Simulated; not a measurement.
## Geometry relaxation, with input and output: Th₂Cl₅O₂ (part 1 of 2)

System: Th₂Cl₅O₂ (Cmmm, 9 atoms in the cell).
Method: DFT PBE, scalar-relativistic, plane waves, PAW, no spin polarisation.

The structure was built on a prototype by a generator; it need not be a known phase. It belongs to a series of runs on one base structure; here: volume 29.767 Å³/atom.

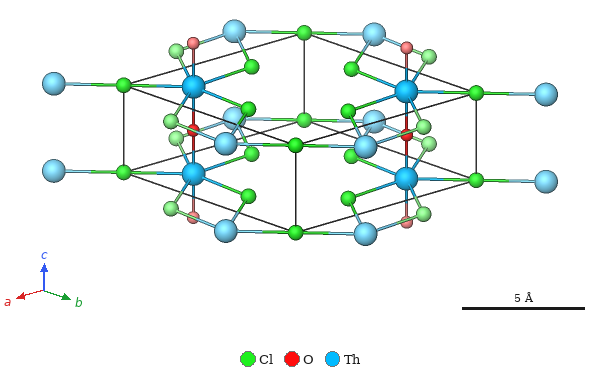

**Figure 1.** The structure as given in the input (ball-and-stick view of the cell of the calculation, seen at an oblique angle; neighbours outside the cell are drawn fainter).

### Input
```yaml
crystal:
  lattice:
    - [4.3324210649, -7.2690239055, 0.0]
    - [4.3324210649, 7.2690239055, 0.0]
    - [0.0, 0.0, 4.2533916874]
  atoms:
    - { symbol: Cl, position: [0.8295885628, 0.5463407607, 0.0] }
    - { symbol: Cl, position: [0.1704114372, 0.4536592393, 0.0] }
    - { symbol: Cl, position: [0.0, 0.0, 0.0] }
    - { symbol: Cl, position: [0.5463407607, 0.8295885628, 0.0] }
    - { symbol: Cl, position: [0.4536592393, 0.1704114372, 0.0] }
    - { symbol: O, position: [0.1972823532, 0.8027176468, 0.5] }
    - { symbol: O, position: [0.8027176468, 0.1972823532, 0.5] }
    - { symbol: Th, position: [0.1982042738, 0.8017957262, 0.0] }
    - { symbol: Th, position: [0.8017957262, 0.1982042738, 0.0] }
basis:
  ecutwfc: 420
  ecutrho_ratio: 4
kpoints:
  mp_grid: { grid: [4, 4, 4] }
hamiltonian:
  xc: pbe
scf:
  occupations: { method: gaussian, width: 0.05 }
output:
  forces: true
  stress: true
  eigenvalues: true
relax:
  f_tol: 0.01
  max_steps: 40
  cell: { stress_tol: 0.1, fix: [volume] }
```

Run as:
```bash
dft run input.yaml --threads 8 --pin off --max-ram 12288MiB --backend cpu --events-out ev --progress --plain --runs-dir out
```

### What the program printed
```
Engine: dft, aarch64-unknown-linux-gnu
Pseudopotentials: kind: paw
Pseudopotential: Cl, paw, valence charge 7, recommended cutoff 420 eV (normal), Cl.paw
Pseudopotential: O, paw, valence charge 6, recommended cutoff 420 eV (normal), O.paw
Pseudopotential: Th, paw, valence charge 12, recommended cutoff 420 eV (normal), Th.paw
Functional definition: PBE
  parameter kappa = 0.804
  parameter beta = 0.06672455060314922
  exchange = pbe_x(kappa = kappa, mu = beta*pi^2/3)
  correlation = pbe_c(beta = beta)
Crystal: 9 atoms, lattice volume = 267.900 Å³
Basis set: ecut = 420 eV, 5225 PW (Γ), exchange–correlation on 120×120×60 points (8 copies of the dense FFT grid, shifted against one another)
Bands: 45, of which v1, the nominal top of the filled ones, is band 36 counted from 1 (35 counted from 0)
Symmetry: 8 space group operations
Space group: Cmmm (ITA 65), of the structure as read, at distance tolerance 6.4e-5 Å
k-points: 21 of 64
Non-local potential: Cl, projectors of the file, l = 0: 2, l = 1: 2, l = 2: 2
Non-local potential: O, projectors of the file, l = 0: 2, l = 1: 2, l = 2: 1
Non-local potential: Th, projectors of the file, l = 0: 3, l = 1: 2, l = 2: 2, l = 3: 3
PAW form: soft (Blöchl's): semilocal exchange-correlation on the pseudo side does not see the compensation charge
PAW one-centre angular grid: Cl, 110 points (default); XC on 64 Gauss nodes
PAW one-centre angular grid: O, 110 points (default); XC on 64 Gauss nodes
PAW one-centre angular grid: Th, 590 points (default); XC on 64 Gauss nodes
Initial density: superposition of atomic densities (neutral atoms: chi_scale 0, normalization atom), corrected by the library's trained network
Initial wavefunctions: pseudopotential atomic-orbital guess
Functional: x = pbe(κ = 0.804, μ = 0.2195149727645171), c = pbe(β = 0.06672455060314922)
SCF iter   1: F=—  HF=-33016.366063 eV  |F-HF|=—  |Δ(HF+E_count)|=         —  Δρ=1.82e-2  dr2=1.32e0  ethr=1.77e-3  ⟨swp⟩=6.3  Hψ=3916  notcnv=0
preconditioner: auto → Resta (q_TF=auto, 2.187 Å⁻¹)  ε∞=3.7  [insulator: Δε(μ)=0.132 eV  Ē_g=11.215 eV  σ=0.050 eV  W_gap=0.94  n_scr=44 (ndim 8)  ℏωp=18.6 eV  f_vac=0.194  D(μ)=0.27/eV (n_scr^D=0)  ε∞_Penn≈3.7  vacuum switching on, ρ_ref=9.1e-3 e/Å³]
SCF iter   2: F=—  HF=-33016.597835 eV  |F-HF|=—  |Δ(HF+E_count)|=   2.32e-1  Δρ=3.02e-2  dr2=3.12e0  ethr=1.77e-3  ⟨swp⟩=2.3  Hψ=1946  notcnv=0  defer=38  recentre
preconditioner: auto → LDOS  [metal: Δε(μ)=0.018 eV  Ē_g=11.222 eV  σ=0.050 eV  W_gap=0.20  n_scr=44 (ndim 8)  ℏωp=18.6 eV  f_vac=0.198  D(μ)=10.19/eV (n_scr^D=74)  β→1.0]
SCF iter   3: F=—  HF=-33016.210193 eV  |F-HF|=—  |Δ(HF+E_count)|=   3.88e-1  Δρ=3.43e-3  dr2=3.20e-2  ethr=1.77e-3  ⟨swp⟩=2.0  Hψ=1704  notcnv=0  defer=19
SCF iter   4: F=—  HF=-33016.206597 eV  |F-HF|=—  |Δ(HF+E_count)|=   3.60e-3  Δρ=1.51e-3  dr2=1.14e-2  ethr=4.51e-5  ⟨swp⟩=2.4  Hψ=1590  notcnv=0  defer=49
SCF iter   5: F=—  HF=-33016.206070 eV  |F-HF|=—  |Δ(HF+E_count)|=   5.27e-4  Δρ=9.40e-4  dr2=4.11e-3  ethr=1.60e-5  ⟨swp⟩=1.0  Hψ=892  notcnv=0  defer=49
SCF iter   6: F=—  HF=-33016.205729 eV  |F-HF|=—  |Δ(HF+E_count)|=   3.41e-4  Δρ=6.13e-4  dr2=2.39e-3  ethr=5.79e-6  ⟨swp⟩=1.0  Hψ=892  notcnv=0  defer=49
SCF iter   7: F=—  HF=-33016.205450 eV  |F-HF|=—  |Δ(HF+E_count)|=   2.79e-4  Δρ=2.85e-4  dr2=5.86e-4  ethr=3.37e-6  ⟨swp⟩=1.0  Hψ=892  notcnv=0  defer=49
SCF iter   8: F=—  HF=-33016.205372 eV  |F-HF|=—  |Δ(HF+E_count)|=   7.78e-5  Δρ=1.42e-4  dr2=1.11e-4  ethr=8.25e-7  ⟨swp⟩=1.8  Hψ=935  notcnv=0  defer=49
SCF iter   9: F=—  HF=-33016.205347 eV  |F-HF|=—  |Δ(HF+E_count)|=   2.46e-5  Δρ=7.36e-5  dr2=2.81e-5  ethr=1.57e-7  ⟨swp⟩=1.6  Hψ=1160  notcnv=0  defer=49
SCF iter  10: F=—  HF=-33016.205129 eV  |F-HF|=—  |Δ(HF+E_count)|=   2.18e-4  Δρ=5.02e-5  dr2=8.34e-6  ethr=3.95e-8  ⟨swp⟩=2.1  Hψ=1318  notcnv=0  defer=53
SCF iter  11: F=—  HF=-33016.205129 eV  |F-HF|=—  |Δ(HF+E_count)|=   6.14e-7  Δρ=6.61e-6  dr2=2.06e-7  ethr=1.17e-8  ⟨swp⟩=1.0  Hψ=892  notcnv=0  defer=53
SCF iter  12: F=-33016.205129 eV  HF=-33016.205129 eV  |F-HF|=2.09e-9  |Δ(HF+E_count)|=   1.27e-8  Δρ=1.53e-6  dr2=5.30e-9  ethr=1.41e-10  ⟨swp⟩=12.3  Hψ=4374  notcnv=0
SCF 1 converged in 12 iterations: F = -33016.205129 eV  dr2 = 5.30e-9
  greatest PAW one-centre occupation: 0.979 electrons in one spin orbital (limit 2), on the Th atom at site 8 (counted from 0), in its partial waves of l = 0
relax step   1: F+E_penalty+E_count = -33016.20512856 eV  Δ(F+E_penalty+E_count) = +0.000e0 eV  max|allowed force component| = 1.450e-1 eV/Å  Δτ_max = 0.0000 Å  P = +0.834 GPa  Ω = 267.900 Å³  fix = [volume]  reactions: volume +0.834 GPa  (12 SCF iters, dr2 threshold 1.00e-7 eV, accepted)
Basis set: ecut = 420 eV, 5213 PW (Γ), exchange–correlation on 120×120×60 points (8 copies of the dense FFT grid, shifted against one another)
Initial density: handed on by an earlier stage of this run
Initial wavefunctions: those handed on with the density
iter 1 solved again at ethr=5.77e-5 eV; its pass at ethr=3.10e-3 eV (dr2=4.09e-2 eV) is discarded
SCF iter   1: F=—  HF=-33016.224638 eV  |F-HF|=—  |Δ(HF+E_count)|=         —  Δρ=2.87e-3  dr2=4.18e-2  ethr=5.77e-5  ⟨swp⟩=1.9  Hψ=5076  notcnv=0
preconditioner: auto → LDOS  [metal: Δε(μ)=0.025 eV  Ē_g=11.222 eV  σ=0.050 eV  W_gap=0.26  n_scr=44 (ndim 8)  ℏωp=18.6 eV  f_vac=0.194  D(μ)=7.89/eV (n_scr^D=68)  β→1.0]
SCF iter   2: F=—  HF=-33016.222007 eV  |F-HF|=—  |Δ(HF+E_count)|=   2.63e-3  Δρ=1.74e-3  dr2=1.29e-2  ethr=5.77e-5  ⟨swp⟩=3.1  Hψ=1698  notcnv=0  defer=1
SCF iter   3: F=—  HF=-33016.219989 eV  |F-HF|=—  |Δ(HF+E_count)|=   2.02e-3  Δρ=8.67e-4  dr2=5.58e-3  ethr=1.82e-5  ⟨swp⟩=2.2  Hψ=1698  notcnv=0
SCF iter   4: F=—  HF=-33016.219420 eV  |F-HF|=—  |Δ(HF+E_count)|=   5.68e-4  Δρ=5.27e-4  dr2=1.88e-3  ethr=7.86e-6  ⟨swp⟩=1.7  Hψ=1290  notcnv=0
SCF iter   5: F=—  HF=-33016.219181 eV  |F-HF|=—  |Δ(HF+E_count)|=   2.39e-4  Δρ=1.92e-4  dr2=2.46e-4  ethr=2.65e-6  ⟨swp⟩=1.0  Hψ=945  notcnv=0
SCF iter   6: F=—  HF=-33016.218950 eV  |F-HF|=—  |Δ(HF+E_count)|=   2.31e-4  Δρ=3.39e-5  dr2=6.11e-6  ethr=3.46e-7  ⟨swp⟩=2.5  Hψ=1307  notcnv=0
SCF iter   7: F=-33016.218949 eV  HF=-33016.218950 eV  |F-HF|=3.63e-7  |Δ(HF+E_count)|=   1.59e-7  Δρ=1.05e-5  dr2=5.06e-7  ethr=1.27e-9  ⟨swp⟩=12.3  Hψ=5249  notcnv=0
SCF 2 converged in 7 iterations: F = -33016.218949 eV  dr2 = 5.06e-7
relax step   2: F+E_penalty+E_count = -33016.21894928 eV  Δ(F+E_penalty+E_count) = -1.382e-2 eV  max|allowed force component| = 7.823e-2 eV/Å  Δτ_max = 0.0583 Å  P = -0.166 GPa  Ω = 267.900 Å³  energy of the carried Pulay correction = +5.592e-17 eV  fix = [volume]  reactions: volume -0.166 GPa  (7 SCF iters, dr2 threshold 9.00e-7 eV, accepted)
iter 1 solved again at ethr=1.89e-6 eV; its pass at ethr=3.10e-3 eV (dr2=1.34e-3 eV) is discarded
SCF iter   1: F=—  HF=-33016.222774 eV  |F-HF|=—  |Δ(HF+E_count)|=         —  Δρ=6.35e-4  dr2=1.27e-3  ethr=1.89e-6  ⟨swp⟩=4.2  Hψ=4873  notcnv=0
preconditioner: auto → LDOS  [metal: Δε(μ)=0.045 eV  Ē_g=11.198 eV  σ=0.050 eV  W_gap=0.48  n_scr=44 (ndim 8)  ℏωp=18.6 eV  f_vac=0.195  D(μ)=6.13/eV (n_scr^D=32)  β→1.0]
SCF iter   2: F=—  HF=-33016.222622 eV  |F-HF|=—  |Δ(HF+E_count)|=   1.52e-4  Δρ=2.71e-4  dr2=2.30e-4  ethr=1.78e-6  ⟨swp⟩=2.0  Hψ=1363  notcnv=0
SCF iter   3: F=—  HF=-33016.222427 eV  |F-HF|=—  |Δ(HF+E_count)|=   1.95e-4  Δρ=1.80e-4  dr2=1.17e-4  ethr=3.24e-7  ⟨swp⟩=2.0  Hψ=1466  notcnv=0
SCF iter   4: F=—  HF=-33016.222414 eV  |F-HF|=—  |Δ(HF+E_count)|=   1.31e-5  Δρ=9.36e-5  dr2=2.53e-5  ethr=1.64e-7  ⟨swp⟩=2.0  Hψ=1344  notcnv=0
SCF iter   5: F=—  HF=-33016.222414 eV  |F-HF|=—  |Δ(HF+E_count)|=   6.67e-7  Δρ=3.08e-5  dr2=2.45e-6  ethr=3.57e-8  ⟨swp⟩=2.1  Hψ=1257  notcnv=0
SCF iter   6: F=-33016.222414 eV  HF=-33016.222414 eV  |F-HF|=6.64e-8  |Δ(HF+E_count)|=   8.46e-8  Δρ=5.86e-6  dr2=9.83e-8  ethr=5.39e-10  ⟨swp⟩=9.9  Hψ=5016  notcnv=0
SCF 3 converged in 6 iterations: F = -33016.222414 eV  dr2 = 9.83e-8
relax step   3: F+E_penalty+E_count = -33016.22241411 eV  Δ(F+E_penalty+E_count) = -3.465e-3 eV  max|allowed force component| = 1.929e-2 eV/Å  Δτ_max = 0.0155 Å  P = +0.072 GPa  Ω = 267.900 Å³  fix = [volume]  reactions: volume +0.072 GPa  (6 SCF iters, dr2 threshold 3.82e-7 eV, accepted)
Basis set: ecut = 420 eV, 5205 PW (Γ), exchange–correlation on 120×120×60 points (8 copies of the dense FFT grid, shifted against one another)
iter 1 solved again at ethr=7.29e-6 eV; its pass at ethr=3.10e-3 eV (dr2=5.17e-3 eV) is discarded
SCF iter   1: F=—  HF=-33016.224031 eV  |F-HF|=—  |Δ(HF+E_count)|=         —  Δρ=1.03e-3  dr2=5.56e-3  ethr=7.29e-6  ⟨swp⟩=2.2  Hψ=4405  notcnv=0
preconditioner: auto → LDOS  [metal: Δε(μ)=0.041 eV  Ē_g=11.202 eV  σ=0.050 eV  W_gap=0.43  n_scr=44 (ndim 8)  ℏωp=18.6 eV  f_vac=0.195  D(μ)=7.96/eV (n_scr^D=68)  β→1.0]
SCF iter   2: F=—  HF=-33016.223795 eV  |F-HF|=—  |Δ(HF+E_count)|=   2.37e-4  Δρ=6.26e-4  dr2=1.88e-3  ethr=7.29e-6  ⟨swp⟩=2.0  Hψ=1595  notcnv=0
SCF iter   3: F=—  HF=-33016.223448 eV  |F-HF|=—  |Δ(HF+E_count)|=   3.47e-4  Δρ=3.31e-4  dr2=8.45e-4  ethr=2.65e-6  ⟨swp⟩=2.0  Hψ=1603  notcnv=0
SCF iter   4: F=—  HF=-33016.223387 eV  |F-HF|=—  |Δ(HF+E_count)|=   6.13e-5  Δρ=2.11e-4  dr2=3.42e-4  ethr=1.19e-6  ⟨swp⟩=1.0  Hψ=945  notcnv=0
SCF iter   5: F=—  HF=-33016.223340 eV  |F-HF|=—  |Δ(HF+E_count)|=   4.65e-5  Δρ=7.00e-5  dr2=3.48e-5  ethr=4.81e-7  ⟨swp⟩=1.0  Hψ=945  notcnv=0
SCF iter   6: F=—  HF=-33016.223393 eV  |F-HF|=—  |Δ(HF+E_count)|=   5.25e-5  Δρ=2.31e-5  dr2=1.62e-6  ethr=4.90e-8  ⟨swp⟩=2.0  Hψ=1319  notcnv=0
SCF iter   7: F=—  HF=-33016.223126 eV  |F-HF|=—  |Δ(HF+E_count)|=   2.66e-4  Δρ=1.36e-5  dr2=4.65e-7  ethr=2.28e-9  ⟨swp⟩=2.1  Hψ=1414  notcnv=0
SCF iter   8: F=—  HF=-33016.223126 eV  |F-HF|=—  |Δ(HF+E_count)|=   8.83e-8  Δρ=6.62e-6  dr2=1.20e-7  ethr=6.55e-10  ⟨swp⟩=2.3  Hψ=1344  notcnv=0
SCF iter   9: F=-33016.223126 eV  HF=-33016.223126 eV  |F-HF|=1.08e-8  |Δ(HF+E_count)|=   9.50e-9  Δρ=2.64e-6  dr2=1.59e-8  ethr=3.28e-11  ⟨swp⟩=8.1  Hψ=4415  notcnv=0
SCF 4 converged in 9 iterations: F = -33016.223126 eV  dr2 = 1.59e-8
relax step   4: F+E_penalty+E_count = -33016.22312630 eV  Δ(F+E_penalty+E_count) = -7.122e-4 eV  max|allowed force component| = 4.180e-3 eV/Å  Δτ_max = 0.0102 Å  P = +0.064 GPa  Ω = 267.900 Å³  energy of the carried Pulay correction = +5.592e-17 eV  fix = [volume]  reactions: volume +0.064 GPa  (9 SCF iters, dr2 threshold 2.33e-8 eV, accepted)
Initial wavefunctions: pseudopotential atomic-orbital guess (no wavefunctions were taken with the density)
iter 1 solved again at ethr=3.19e-8 eV; its pass at ethr=3.10e-3 eV (dr2=2.26e-5 eV) is discarded
SCF iter   1: F=—  HF=-33016.223236 eV  |F-HF|=—  |Δ(HF+E_count)|=         —  Δρ=4.20e-5  dr2=1.10e-6  ethr=3.19e-8  ⟨swp⟩=6.0  Hψ=7799  notcnv=0
preconditioner: auto → LDOS  [metal: Δε(μ)=0.045 eV  Ē_g=11.202 eV  σ=0.050 eV  W_gap=0.47  n_scr=44 (ndim 8)  ℏωp=18.6 eV  f_vac=0.195  D(μ)=7.38/eV (n_scr^D=48)  β→1.0]
SCF iter   2: F=—  HF=-33016.223137 eV  |F-HF|=—  |Δ(HF+E_count)|=   9.90e-5  Δρ=6.96e-6  dr2=1.27e-7  ethr=1.54e-9  ⟨swp⟩=2.4  Hψ=1689  notcnv=0
SCF iter   3: F=—  HF=-33016.223137 eV  |F-HF|=—  |Δ(HF+E_count)|=   1.28e-8  Δρ=2.29e-6  dr2=1.18e-8  ethr=1.78e-10  ⟨swp⟩=2.0  Hψ=1408  notcnv=0
SCF iter   4: F=—  HF=-33016.223137 eV  |F-HF|=—  |Δ(HF+E_count)|=   8.15e-9  Δρ=1.79e-6  dr2=9.70e-9  ethr=1.66e-11  ⟨swp⟩=2.3  Hψ=1478  notcnv=0
SCF iter   5: F=—  HF=-33016.223137 eV  |F-HF|=—  |Δ(HF+E_count)|=   2.95e-9  Δρ=8.29e-7  dr2=2.38e-9  ethr=1.37e-11  ⟨swp⟩=2.0  Hψ=1157  notcnv=0
SCF iter   6: F=-33016.223137 eV  HF=-33016.223137 eV  |F-HF|=1.02e-10  |Δ(HF+E_count)|=   1.62e-9  Δρ=1.97e-7  dr2=1.61e-10  ethr=1.00e-12  ⟨swp⟩=4.3  Hψ=4102  notcnv=0
SCF 5 converged in 6 iterations: F = -33016.223137 eV  dr2 = 1.61e-10
relax step   5: F+E_penalty+E_count = -33016.22313685 eV  Δ(F+E_penalty+E_count) = -1.055e-5 eV  max|allowed force component| = 4.201e-3 eV/Å  Δτ_max = 0.0000 Å  P = +0.064 GPa  Ω = 267.900 Å³  fix = [volume]  reactions: volume +0.064 GPa  stress off target by 2.41e-2 GPa on what of the cell is left free  SCF on the basis re-selected at this cell (its energy is not comparable with the rows above)  (6 SCF iters)
```

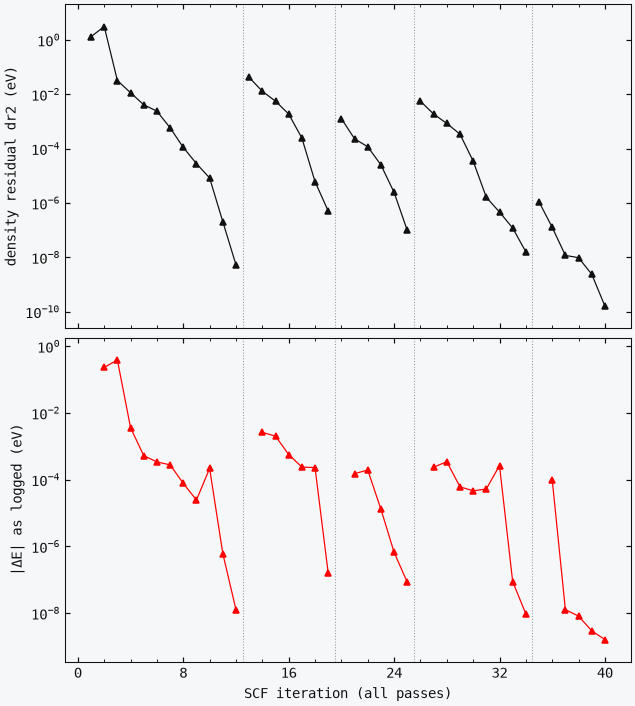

**Figure 2.** Convergence of the self-consistent field: density residual dr2 and size of the energy change against the SCF iteration. The dotted lines part the SCF passes of the relaxation: geometry steps, rejected trials and re-solves on a re-selected basis. The 5 passes take 6 to 12 iterations each, 40 in all.

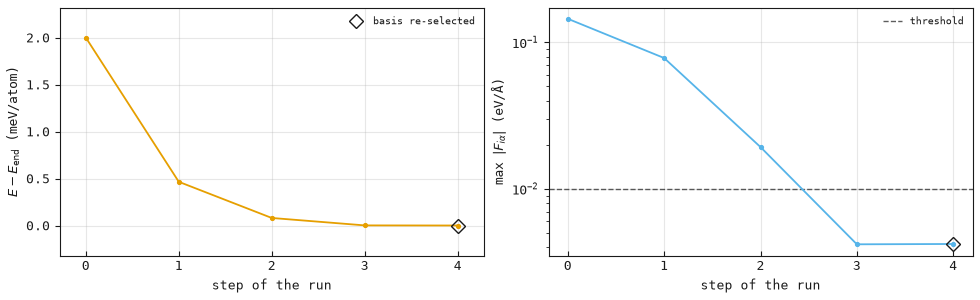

**Figure 3.** Progress of the relaxation, step by step (the first geometry is step 0 here and step 1 in the log).

Time and hardware: the PBE fixed-volume relaxation behind this (9 atoms in its input) took 29 s on 8 threads of Arm Neoverse N1, with a peak memory of 1.1 GiB. The host was shared with other jobs. The program was a development build.
